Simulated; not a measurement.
**Ge3Pd: one candidate structure**

Where does Ge3Pd go from the start given, Cu3Pd type (P4/mmm, No. 123)?

Program: an electronic-structure code. Level of theory: DFT PBE, scalar-relativistic, plane waves, PAW. These are calculated values, not measurements.

1 further run of the same task is left out (it didn't finish).

**1. The structure to begin with**

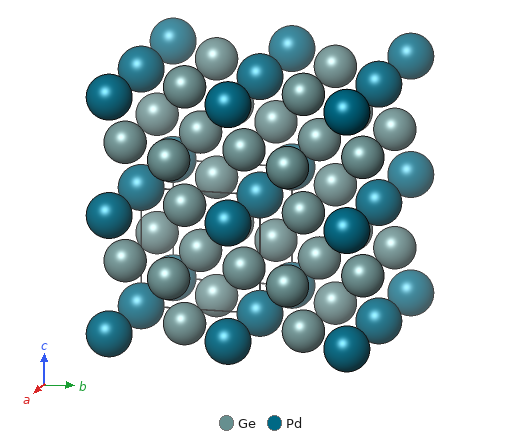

Start, viewed slightly off an axis; germanium teal, palladium blue. 2×2×2 cells are drawn. Atoms on the faces are drawn again on the opposite ones.

As a file:

```cif
data_structure
_symmetry_space_group_name_H-M 'P 1'
_symmetry_Int_Tables_number 1
_cell_length_a 4.0243
_cell_length_b 4.0243
_cell_length_c 3.9829
_cell_angle_alpha 90.000
_cell_angle_beta 90.000
_cell_angle_gamma 90.000
_cell_volume 64.50
loop_
_atom_site_label
_atom_site_type_symbol
_atom_site_fract_x
_atom_site_fract_y
_atom_site_fract_z
_atom_site_occupancy
Ge1 Ge 0.00000 0.50000 0.50000 1
Ge2 Ge 0.50000 0.00000 0.50000 1
Ge3 Ge 0.50000 0.50000 0.00000 1
Pd1 Pd 0.00000 0.00000 0.00000 1
```

**2. Probe: one point at the start**

The input, input.yaml:

```yaml
crystal:
  lattice:
    - [4.0243087842, 0.0, 0.0]
    - [0.0, 4.0243087842, 0.0]
    - [0.0, 0.0, 3.9829445067]
  atoms:
    - { symbol: Ge, position: [0.0, 0.5, 0.5] }
    - { symbol: Ge, position: [0.5, 0.0, 0.5] }
    - { symbol: Ge, position: [0.5, 0.5, 0.0] }
    - { symbol: Pd, position: [0.0, 0.0, 0.0] }
basis:
  ecutwfc: 420
kpoints:
  mp_grid: { grid: [4, 4, 4] }
hamiltonian:
  xc: pbe
scf:
  occupations: { method: gaussian, width: 0.1 }
  lower_state_search: "off"
output:
  forces: true
  stress: true
  eigenvalues: true
```

Launch:

```console
$ dft run input.yaml --threads 1 --pin off --max-ram 2560MiB --backend cpu --events-out ev --progress --plain --runs-dir out
```

Standard output, cut to the lines that bear on the results:

```text
[...]
SCF converged after 7 iterations
Free energy (F): -19857.215936 eV
[...]
E sigma→0 (E₀):  -19857.207638 eV
Entropy (-TS):   -0.016596 eV (-4.149 meV/atom)
Fermi energy:    14.881559 eV
[...]
--- Forces (eV/Å), atoms counted from 1 ---
  atom   1  Ge     0.00000000     0.00000000     0.00000000
  atom   2  Ge    -0.00000000     0.00000000     0.00000000
  atom   3  Ge     0.00000000     0.00000000     0.00000000
  atom   4  Pd     0.00000000     0.00000000     0.00000000
[...]
--- Stress (GPa, compression-positive) ---
        9.995991       0.000000       0.000000
        0.000000       9.995991       0.000000
        0.000000       0.000000      10.006527
  P = ⅓ Tr σ = 9.9995 GPa (99.995 kbar)
--- Band table (eV; the first three rows and the last of 18) ---
[...]
```

It took 1.4 s on 1 thread of Intel Xeon 6975P-C (Granite Rapids), shared host; peak memory 0.36 GiB.

The probe gives pressure 10.0 GPa, largest force 0.00 eV/Å, gap on this mesh none (metal). With stress or forces this large, a rough relaxation on a coarse mesh goes ahead of the careful one.

**3. Rough relaxation on the coarse mesh**

input.yaml: that of step 2 with these lines changed.

```diff
@@ -23 +23,6 @@
   eigenvalues: true
+relax:
+  adjacent_minimum: "off"
+  f_tol: 0.04
+  max_steps: 70
+  cell: { stress_tol: 0.4 }
```

Launch:

```console
$ dft run input.yaml --threads 1 --pin off --max-ram 2560MiB --backend cpu --events-out ev --progress --plain --runs-dir out
```

Standard output:

```text
Warning: RAYON_NUM_THREADS=1 ignored (pool sized by the plan → 1); use --threads N
Engine: dft, x86_64-unknown-linux-gnu
Pseudopotentials: kind: paw
Pseudopotential: Ge, paw, valence charge 14, recommended cutoff 420 eV (normal), Ge.paw
Pseudopotential: Pd, paw, valence charge 18, recommended cutoff 420 eV (normal), Pd.paw
Functional definition: PBE
  parameter kappa = 0.804
  parameter beta = 0.06672455060314922
  exchange = pbe_x(kappa = kappa, mu = beta*pi^2/3)
  correlation = pbe_c(beta = beta)
Crystal: 4 atoms, lattice volume = 64.504 Å³
Basis set: ecut = 420 eV, 1269 PW (Γ), exchange–correlation on 54×54×54 points (8 copies of the dense FFT grid, shifted against one another)
Bands: 36, of which v1, the nominal top of the filled ones, is band 30 counted from 1 (29 counted from 0)
Symmetry: 16 space group operations
Space group: P4/mmm (ITA 123), of the structure as read, at distance tolerance 4.0e-5 Å
k-points: 18 of 64
Non-local potential: Ge, projectors of the file, l = 0: 2, l = 1: 2, l = 2: 3, l = 3: 1
Non-local potential: Pd, projectors of the file, l = 0: 2, l = 1: 2, l = 2: 2, l = 3: 1
PAW form: soft (Blöchl's): semilocal exchange-correlation on the pseudo side does not see the compensation charge
PAW one-centre angular grid: Ge, 590 points (default); XC on 64 Gauss nodes
PAW one-centre angular grid: Pd, 590 points (default); XC on 64 Gauss nodes
Initial density: superposition of atomic densities (neutral atoms: chi_scale 0, normalization atom), corrected by the library's trained network
Initial wavefunctions: pseudopotential atomic-orbital guess
Functional: x = pbe(κ = 0.804, μ = 0.2195149727645171), c = pbe(β = 0.06672455060314922)
SCF iter   1: F=—  HF=-19857.216883 eV  |F-HF|=—  |Δ(HF+E_count)|=         —  Δρ=4.59e-3  dr2=1.32e-2  ethr=1.77e-3  ⟨swp⟩=5.6  Hψ=2278  notcnv=0
preconditioner: auto → Kerker (q_TF=auto, 2.696 Å⁻¹)  [metal: Δε(μ)=0.061 eV  Ē_g=19.775 eV  σ=0.100 eV  W_gap=0.33  n_scr=18 (ndim 8)  ℏωp=33.3 eV  f_vac=0.000  D(μ)=3.15/eV (n_scr^D=26)]
SCF iter   2: F=—  HF=-19857.216055 eV  |F-HF|=—  |Δ(HF+E_count)|=   8.28e-4  Δρ=1.95e-3  dr2=1.74e-3  ethr=2.19e-5  ⟨swp⟩=2.0  Hψ=960  notcnv=0
SCF iter   3: F=—  HF=-19857.216052 eV  |F-HF|=—  |Δ(HF+E_count)|=   2.81e-6  Δρ=1.12e-3  dr2=6.50e-4  ethr=2.91e-6  ⟨swp⟩=1.2  Hψ=632  notcnv=0
SCF iter   4: F=—  HF=-19857.216029 eV  |F-HF|=—  |Δ(HF+E_count)|=   2.39e-5  Δρ=4.45e-4  dr2=1.08e-4  ethr=1.08e-6  ⟨swp⟩=1.2  Hψ=633  notcnv=0
SCF iter   5: F=—  HF=-19857.216018 eV  |F-HF|=—  |Δ(HF+E_count)|=   1.08e-5  Δρ=1.05e-4  dr2=9.15e-6  ethr=1.80e-7  ⟨swp⟩=2.0  Hψ=1009  notcnv=0
SCF iter   6: F=—  HF=-19857.215936 eV  |F-HF|=—  |Δ(HF+E_count)|=   8.18e-5  Δρ=2.62e-5  dr2=4.58e-7  ethr=1.52e-8  ⟨swp⟩=2.0  Hψ=1070  notcnv=0
SCF iter   7: F=-19857.215936 eV  HF=-19857.215936 eV  |F-HF|=6.21e-9  |Δ(HF+E_count)|=   3.49e-8  Δρ=6.07e-6  dr2=2.33e-8  ethr=1.67e-10  ⟨swp⟩=6.9  Hψ=2409  notcnv=0
SCF 1 converged in 7 iterations: F = -19857.215936 eV  dr2 = 2.33e-8
relax step   1: F+E_penalty+E_count = -19857.21593595 eV  Δ(F+E_penalty+E_count) = +0.000e0 eV  max|allowed force component| = 1.519e-29 eV/Å  Δτ_max = 0.0000 Å  P = +10.000 GPa  Ω = 64.504 Å³  (7 SCF iters, dr2 threshold 1.00e-7 eV, accepted)
Crystal: 4 atoms, lattice volume = 74.395 Å³
Basis set: ecut = 420 eV, 1401 PW (Γ), exchange–correlation on 54×54×54 points (8 copies of the dense FFT grid, shifted against one another)
Initial density: handed on by an earlier stage of this run
Initial wavefunctions: those handed on with the density
iter 1 solved again at ethr=1.32e-3 eV; its pass at ethr=3.10e-3 eV (dr2=7.89e-1 eV) is discarded
SCF iter   1: F=—  HF=-19857.493811 eV  |F-HF|=—  |Δ(HF+E_count)|=         —  Δρ=2.21e-2  dr2=7.99e-1  ethr=1.32e-3  ⟨swp⟩=1.0  Hψ=3004  notcnv=0
preconditioner: auto → Kerker (q_TF=auto, 2.632 Å⁻¹)  [metal: Δε(μ)=0.052 eV  Ē_g=19.173 eV  σ=0.100 eV  W_gap=0.27  n_scr=26 (ndim 8)  ℏωp=31.0 eV  f_vac=0.000  D(μ)=3.48/eV (n_scr^D=26)]
SCF iter   2: F=—  HF=-19857.365050 eV  |F-HF|=—  |Δ(HF+E_count)|=   1.29e-1  Δρ=8.83e-3  dr2=5.25e-2  ethr=1.32e-3  ⟨swp⟩=2.0  Hψ=854  notcnv=0
SCF iter   3: F=—  HF=-19857.355430 eV  |F-HF|=—  |Δ(HF+E_count)|=   9.62e-3  Δρ=4.42e-3  dr2=2.68e-2  ethr=8.74e-5  ⟨swp⟩=1.9  Hψ=825  notcnv=0
SCF iter   4: F=—  HF=-19857.348318 eV  |F-HF|=—  |Δ(HF+E_count)|=   7.11e-3  Δρ=9.35e-4  dr2=6.79e-4  ethr=4.47e-5  ⟨swp⟩=2.0  Hψ=1151  notcnv=0
SCF iter   5: F=—  HF=-19857.348175 eV  |F-HF|=—  |Δ(HF+E_count)|=   1.43e-4  Δρ=3.80e-4  dr2=1.47e-4  ethr=1.13e-6  ⟨swp⟩=2.1  Hψ=1091  notcnv=0
SCF iter   6: F=—  HF=-19857.347961 eV  |F-HF|=—  |Δ(HF+E_count)|=   2.15e-4  Δρ=1.49e-4  dr2=3.48e-5  ethr=2.45e-7  ⟨swp⟩=2.0  Hψ=1082  notcnv=0
SCF iter   7: F=—  HF=-19857.347958 eV  |F-HF|=—  |Δ(HF+E_count)|=   2.70e-6  Δρ=8.41e-5  dr2=1.20e-5  ethr=5.79e-8  ⟨swp⟩=2.0  Hψ=831  notcnv=0
SCF iter   8: F=—  HF=-19857.347956 eV  |F-HF|=—  |Δ(HF+E_count)|=   1.88e-6  Δρ=1.95e-5  dr2=5.71e-7  ethr=2.00e-8  ⟨swp⟩=1.7  Hψ=671  notcnv=0
SCF iter   9: F=-19857.347956 eV  HF=-19857.347956 eV  |F-HF|=1.54e-9  |Δ(HF+E_count)|=   4.78e-8  Δρ=2.76e-6  dr2=6.10e-9  ethr=6.67e-10  ⟨swp⟩=7.2  Hψ=2296  notcnv=0
the search or the solves at the SCF's close seem to have found levels that the self-consistency loop had missed (the run counts 1). By its estimate they hold under 1e-12 electrons; where the run keeps them, the occupations were computed again with them
SCF 2 converged in 9 iterations: F = -19857.347956 eV  dr2 = 6.10e-9
relax step   2: F+E_penalty+E_count = -19857.34795606 eV  Δ(F+E_penalty+E_count) = -1.320e-1 eV  max|allowed force component| = 1.844e-29 eV/Å  Δτ_max = 0.0000 Å  P = -4.069 GPa  Ω = 74.395 Å³  energy of the carried Pulay correction = -2.612e-3 eV  (9 SCF iters, dr2 threshold 4.00e-7 eV, accepted)
Crystal: 4 atoms, lattice volume = 71.236 Å³
Basis set: ecut = 420 eV, 1357 PW (Γ), exchange–correlation on 54×54×54 points (8 copies of the dense FFT grid, shifted against one another)
iter 1 solved again at ethr=1.44e-4 eV; its pass at ethr=3.10e-3 eV (dr2=8.62e-2 eV) is discarded
SCF iter   1: F=—  HF=-19857.409241 eV  |F-HF|=—  |Δ(HF+E_count)|=         —  Δρ=7.55e-3  dr2=8.67e-2  ethr=1.44e-4  ⟨swp⟩=1.0  Hψ=2888  notcnv=0
preconditioner: auto → Kerker (q_TF=auto, 2.651 Å⁻¹)  [metal: Δε(μ)=0.021 eV  Ē_g=19.335 eV  σ=0.100 eV  W_gap=0.12  n_scr=26 (ndim 8)  ℏωp=31.7 eV  f_vac=0.000  D(μ)=3.72/eV (n_scr^D=32)]
SCF iter   2: F=—  HF=-19857.400211 eV  |F-HF|=—  |Δ(HF+E_count)|=   9.03e-3  Δρ=3.55e-3  dr2=2.37e-2  ethr=1.44e-4  ⟨swp⟩=1.0  Hψ=648  notcnv=0
SCF iter   3: F=—  HF=-19857.396400 eV  |F-HF|=—  |Δ(HF+E_count)|=   3.81e-3  Δρ=9.20e-4  dr2=1.87e-3  ethr=3.95e-5  ⟨swp⟩=1.2  Hψ=664  notcnv=0
SCF iter   4: F=—  HF=-19857.396065 eV  |F-HF|=—  |Δ(HF+E_count)|=   3.35e-4  Δρ=2.48e-4  dr2=4.53e-5  ethr=3.12e-6  ⟨swp⟩=2.7  Hψ=1057  notcnv=0
SCF iter   5: F=—  HF=-19857.395885 eV  |F-HF|=—  |Δ(HF+E_count)|=   1.80e-4  Δρ=1.26e-4  dr2=1.22e-5  ethr=7.55e-8  ⟨swp⟩=2.0  Hψ=1068  notcnv=0
SCF iter   6: F=—  HF=-19857.395882 eV  |F-HF|=—  |Δ(HF+E_count)|=   2.93e-6  Δρ=3.48e-5  dr2=1.35e-6  ethr=2.03e-8  ⟨swp⟩=2.0  Hψ=1095  notcnv=0
SCF iter   7: F=-19857.395882 eV  HF=-19857.395882 eV  |F-HF|=1.94e-8  |Δ(HF+E_count)|=   1.54e-7  Δρ=7.07e-6  dr2=5.61e-8  ethr=6.67e-10  ⟨swp⟩=5.0  Hψ=2412  notcnv=0
SCF 3 converged in 7 iterations: F = -19857.395882 eV  dr2 = 5.61e-8
relax step   3: F+E_penalty+E_count = -19857.39588218 eV  Δ(F+E_penalty+E_count) = -4.793e-2 eV  max|allowed force component| = 1.967e-28 eV/Å  Δτ_max = 0.0000 Å  P = -0.534 GPa  Ω = 71.236 Å³  energy of the carried Pulay correction = -1.819e-3 eV  (7 SCF iters, dr2 threshold 4.00e-7 eV, accepted)
Crystal: 4 atoms, lattice volume = 70.780 Å³
iter 1 solved again at ethr=2.80e-6 eV; its pass at ethr=3.10e-3 eV (dr2=1.68e-3 eV) is discarded
SCF iter   1: F=—  HF=-19857.397133 eV  |F-HF|=—  |Δ(HF+E_count)|=         —  Δρ=1.10e-3  dr2=1.83e-3  ethr=2.80e-6  ⟨swp⟩=2.8  Hψ=2761  notcnv=0
preconditioner: auto → Kerker (q_TF=auto, 2.654 Å⁻¹)  [metal: Δε(μ)=0.036 eV  Ē_g=19.356 eV  σ=0.100 eV  W_gap=0.20  n_scr=26 (ndim 8)  ℏωp=31.8 eV  f_vac=0.000  D(μ)=3.59/eV (n_scr^D=30)]
SCF iter   2: F=—  HF=-19857.396938 eV  |F-HF|=—  |Δ(HF+E_count)|=   1.95e-4  Δρ=5.12e-4  dr2=4.89e-4  ethr=2.80e-6  ⟨swp⟩=1.1  Hψ=650  notcnv=0
SCF iter   3: F=—  HF=-19857.396856 eV  |F-HF|=—  |Δ(HF+E_count)|=   8.21e-5  Δρ=1.35e-4  dr2=3.92e-5  ethr=8.15e-7  ⟨swp⟩=1.2  Hψ=660  notcnv=0
SCF iter   4: F=—  HF=-19857.396709 eV  |F-HF|=—  |Δ(HF+E_count)|=   1.47e-4  Δρ=3.89e-5  dr2=1.09e-6  ethr=6.54e-8  ⟨swp⟩=3.0  Hψ=1171  notcnv=0
iter 5 did not close the SCF: its close was put off for the readings that it lacked (scf_convergence_deferred on its scf_iter line)
SCF iter   5: F=-19857.396708 eV  HF=-19857.396708 eV  |F-HF|=1.62e-7  |Δ(HF+E_count)|=   8.49e-7  Δρ=1.93e-5  dr2=2.92e-7  ethr=1.81e-9  ⟨swp⟩=2.0  Hψ=1051  notcnv=0
SCF iter   6: F=-19857.396708 eV  HF=-19857.396708 eV  |F-HF|=1.20e-8  |Δ(HF+E_count)|=   5.78e-8  Δρ=5.28e-6  dr2=2.96e-8  ethr=4.86e-10  ⟨swp⟩=2.1  Hψ=2312  notcnv=0
SCF 4 converged in 6 iterations: F = -19857.396708 eV  dr2 = 2.96e-8
relax step   4: F+E_penalty+E_count = -19857.39670765 eV  Δ(F+E_penalty+E_count) = -8.255e-4 eV  max|allowed force component| = 3.550e-30 eV/Å  Δτ_max = 0.0000 Å  P = +0.057 GPa  Ω = 70.780 Å³  energy of the carried Pulay correction = -1.701e-3 eV  (6 SCF iters, dr2 threshold 4.00e-7 eV, accepted)
Basis set: ecut = 420 eV, 1357 PW (Γ), exchange–correlation on 60×60×60 points (8 copies of the dense FFT grid, shifted against one another)
Initial wavefunctions: pseudopotential atomic-orbital guess (no wavefunctions were taken with the density)
iter 1 solved again at ethr=1.08e-7 eV; its pass at ethr=3.10e-3 eV (dr2=6.51e-5 eV) is discarded
SCF iter   1: F=—  HF=-19857.388089 eV  |F-HF|=—  |Δ(HF+E_count)|=         —  Δρ=1.99e-3  dr2=6.24e-5  ethr=1.08e-7  ⟨swp⟩=3.0  Hψ=3772  notcnv=0
preconditioner: auto → Kerker (q_TF=auto, 2.654 Å⁻¹)  [metal: Δε(μ)=0.045 eV  Ē_g=19.357 eV  σ=0.100 eV  W_gap=0.24  n_scr=26 (ndim 8)  ℏωp=31.8 eV  f_vac=0.000  D(μ)=3.53/eV (n_scr^D=26)]
SCF iter   2: F=—  HF=-19857.395903 eV  |F-HF|=—  |Δ(HF+E_count)|=   7.81e-3  Δρ=1.01e-3  dr2=1.60e-5  ethr=1.04e-7  ⟨swp⟩=2.0  Hψ=808  notcnv=0
SCF iter   3: F=—  HF=-19857.398542 eV  |F-HF|=—  |Δ(HF+E_count)|=   2.64e-3  Δρ=3.19e-5  dr2=1.75e-7  ethr=2.66e-8  ⟨swp⟩=2.0  Hψ=779  notcnv=0
SCF iter   4: F=—  HF=-19857.398547 eV  |F-HF|=—  |Δ(HF+E_count)|=   4.73e-6  Δρ=4.57e-6  dr2=1.04e-8  ethr=2.91e-10  ⟨swp⟩=2.0  Hψ=1175  notcnv=0
SCF iter   5: F=—  HF=-19857.398547 eV  |F-HF|=—  |Δ(HF+E_count)|=  1.75e-10  Δρ=1.65e-6  dr2=3.03e-9  ethr=1.73e-11  ⟨swp⟩=2.0  Hψ=1108  notcnv=0
SCF iter   6: F=-19857.398547 eV  HF=-19857.398547 eV  |F-HF|=4.80e-10  |Δ(HF+E_count)|=  3.42e-10  Δρ=9.06e-7  dr2=1.07e-9  ethr=4.27e-12  ⟨swp⟩=3.9  Hψ=1772  notcnv=0
SCF 5 converged in 6 iterations: F = -19857.398547 eV  dr2 = 1.07e-9
relax step   5: F+E_penalty+E_count = -19857.39854680 eV  Δ(F+E_penalty+E_count) = -1.839e-3 eV  max|allowed force component| = 4.733e-30 eV/Å  Δτ_max = 0.0000 Å  P = +0.083 GPa  Ω = 70.780 Å³  stress off target by 1.18e-1 GPa  SCF on the basis re-selected at this cell (its energy is not comparable with the rows above)  (6 SCF iters)
basis re-selected at this cell: Δ(F+E_penalty+E_count) = -1.839e-3 eV, ΔP = +0.026 GPa vs the last step (what re-selecting the basis moved, of the pressure what is left beyond the Pulay correction that the steps carried, after the strain that the cell walked since its last selection, with what the two solves' SCF thresholds leave and, on support functions, any second-order correction that the steps lacked; it is no measure of the basis error at this ecutwfc). The dense FFT grid was sized anew with the basis: this SCF ran on 30×30×30 points, the steps before it on 27×27×27, so part of this shift can come from that change (see relax.cell in the input reference). This SCF's stress stands 1.18e-1 GPa from its target on what of the cell is left free (relax.cell.stress_tol is 4.00e-1 GPa) and its largest allowed force component is 4.73e-30 eV/Å (relax.f_tol is 4.00e-2 eV/Å): within both
SCF converged after 6 iterations
Free energy (F): -19857.398547 eV
Harris-Foulkes:  -19857.398547 eV  (|F-HF|=4.80e-10)
Internal energy: -19857.380836 eV  (E = F + TS)
E sigma→0 (E₀):  -19857.389691 eV
Entropy (-TS):   -0.017711 eV (-4.428 meV/atom)
Fermi energy:    13.192120 eV
--- Per-component energies (eV) ---
  E_band       = -515.496711
  E_kinetic    = 845.830067
  E_local      = -8314.578705  (includes V_loc(G=0)·N_el)
  E_nonlocal   = 1464.156149
  E_hartree    = 3572.531320
  E_xc         = -395.547063
  E_vxc        = -405.268614  (∫ρ·V_xc dr)
  E_paw        = -9800.569424  (= ΣΔE_a)
  E_vpaw       = -1250.700430  (= ΣTr[D̂ρ^β])
  E_aug_tail   = 0.001178  (compensation charges beyond the density's cutoff)
  E_ewald      = -7229.204359
  E_smearing   = -0.017711  (= −TS)
  E_closure    = -0.000000  (closes the sum)
  Σ components = -19857.398547   (vs F -19857.398547, Δ=0.00e0)
--- Forces (eV/Å), atoms counted from 1 ---
  atom   1  Ge     0.00000000     0.00000000     0.00000000
  atom   2  Ge     0.00000000     0.00000000     0.00000000
  atom   3  Ge     0.00000000    -0.00000000     0.00000000
  atom   4  Pd     0.00000000     0.00000000     0.00000000
  max |Σ_I F_I| component: 6.31e-30 eV/Å
--- Stress (GPa, compression-positive) ---
        0.065762       0.000000       0.000000
        0.000000       0.065762       0.000000
        0.000000       0.000000       0.117955
  P = ⅓ Tr σ = 0.0832 GPa (0.832 kbar)
--- Band table (eV; the first three rows and the last of 18) ---
  k-point 0: bands = ["-71.1514", "-36.9124", "-36.9054", "-36.9054", "-11.6355", "-11.6355", "-11.6207", "-11.6168", "-11.5854", "-11.5664", "-11.5428", "-11.5229", "-11.5229", "-11.5081", "-11.4934", "-11.4741", "-11.4583", "-11.4583", "-11.4487", "0.4533", "7.1174", "7.2269", "9.6214", "9.6214", "9.7341", "10.4447", "10.4447", "10.4463", "11.5303", "11.5659", "14.0151", "16.1277", "16.1277", "16.1500", "18.7905", "18.7905"]
  k-point 1: bands = ["-71.1514", "-36.9131", "-36.9054", "-36.9054", "-11.6160", "-11.6117", "-11.6117", "-11.5997", "-11.5734", "-11.5643", "-11.5474", "-11.5240", "-11.5240", "-11.5221", "-11.4931", "-11.4840", "-11.4830", "-11.4830", "-11.4487", "0.9818", "5.2663", "7.5424", "9.2924", "9.2924", "10.2484", "10.4668", "10.6366", "11.2180", "11.2180", "12.2918", "15.2986", "15.2986", "15.9214", "16.2868", "16.4998", "18.1298"]
  k-point 2: bands = ["-71.1514", "-36.9139", "-36.9053", "-36.9053", "-11.6105", "-11.5688", "-11.5604", "-11.5604", "-11.5577", "-11.5574", "-11.5546", "-11.5528", "-11.5480", "-11.5480", "-11.5124", "-11.5124", "-11.4984", "-11.4920", "-11.4487", "2.1187", "3.2520", "8.4339", "9.0859", "9.0859", "9.3001", "10.4875", "10.7320", "12.8124", "12.8124", "13.1333", "13.1333", "13.4524", "13.9700", "15.7956", "18.9954", "18.9954"]
  k-point 17: bands = ["-71.1513", "-36.9136", "-36.9065", "-36.9065", "-11.5961", "-11.5961", "-11.5909", "-11.5871", "-11.5860", "-11.5733", "-11.5733", "-11.5244", "-11.5207", "-11.5082", "-11.5078", "-11.5078", "-11.4698", "-11.4687", "-11.4687", "4.9295", "4.9299", "4.9299", "7.3364", "8.7530", "8.7530", "8.7974", "10.7898", "10.8057", "11.5111", "11.5385", "11.5385", "12.8299", "20.5483", "20.6227", "20.7434", "20.7642"]
--- Relaxed structure (4 steps of the walk, 4 accepted, 1 SCFs on fresh bases) ---
  F+E_penalty+E_count = -19857.39854680 eV   max|allowed force component| = 4.733e-30 eV/Å   (the final SCF, on the basis selected at the relaxed cell)
  cell:  # Å, volume = 70.7804 Å³
    - [4.150217538317485, 8.69658367205848e-34, 0.0]
    - [7.730296597385316e-34, 4.150217538317486, 0.0]
    - [0.0, 0.0, 4.109335198101117]
  atoms:
    - { symbol: Ge, position: [2.1007720392396563e-35, 0.5, 0.5] }
    - { symbol: Ge, position: [0.5, -1.0515544134125644e-37, 0.5] }
    - { symbol: Ge, position: [0.5, 0.5, 0.0] }
    - { symbol: Pd, position: [9.043367955347571e-36, -1.1683937926805648e-38, 0.0] }
```

Wall time 11 s (1 thread of Intel Xeon 6975P-C (Granite Rapids), shared host); peak memory 0.39 GiB.

Relaxation path:

| step | E - E(step 1) (eV/cell) | largest force component (eV/Å) | pressure (GPa) | volume (Å³) |
| --- | --- | --- | --- | --- |
| 1 | 0.0000 | 0.0000 | 10.00 | 64.50 |
| 2 | -0.1320 | 0.0000 | -4.07 | 74.40 |
| 3 | -0.1799 | 0.0000 | -0.53 | 71.24 |
| 4 | -0.1808 | 0.0000 | 0.06 | 70.78 |
| 5 | -0.1826 | 0.0000 | 0.08 | 70.78 |

Step 1 is the start. Step 5 repeats the geometry before it on a plane-wave basis chosen anew for that cell, so its energy need not be comparable with the rows above.

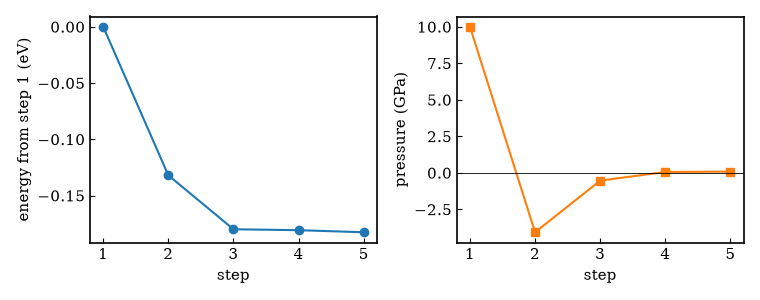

Energy and pressure along the relaxation.

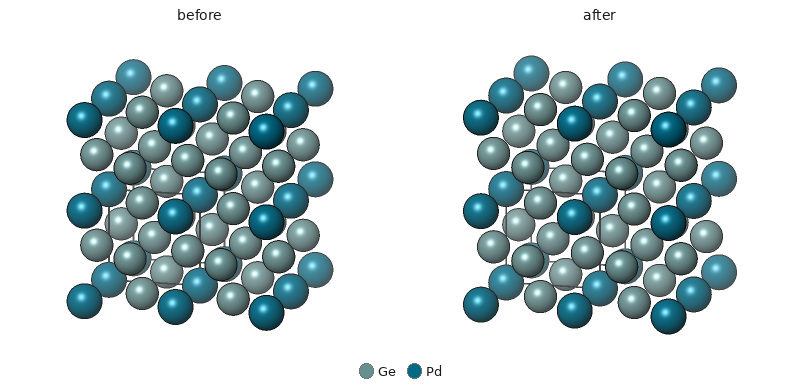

Before and after, at one scale.

|  | before | after | change |
| --- | --- | --- | --- |
| a (Å) | 4.024 | 4.150 | +3.1 % |
| b (Å) | 4.024 | 4.150 | +3.1 % |
| c (Å) | 3.983 | 4.109 | +3.2 % |
| volume (Å³/atom) | 16.13 | 17.70 | +9.7 % |
| shortest distance (Å) | 2.831 | 2.920 | +3.2 % |
| space group (0.01 Å) | P4/mmm | P4/mmm | same |

The run keeps the 16 symmetry operations of the start, so it could not have lowered the symmetry.

(Part 1 of 2 ends here.)
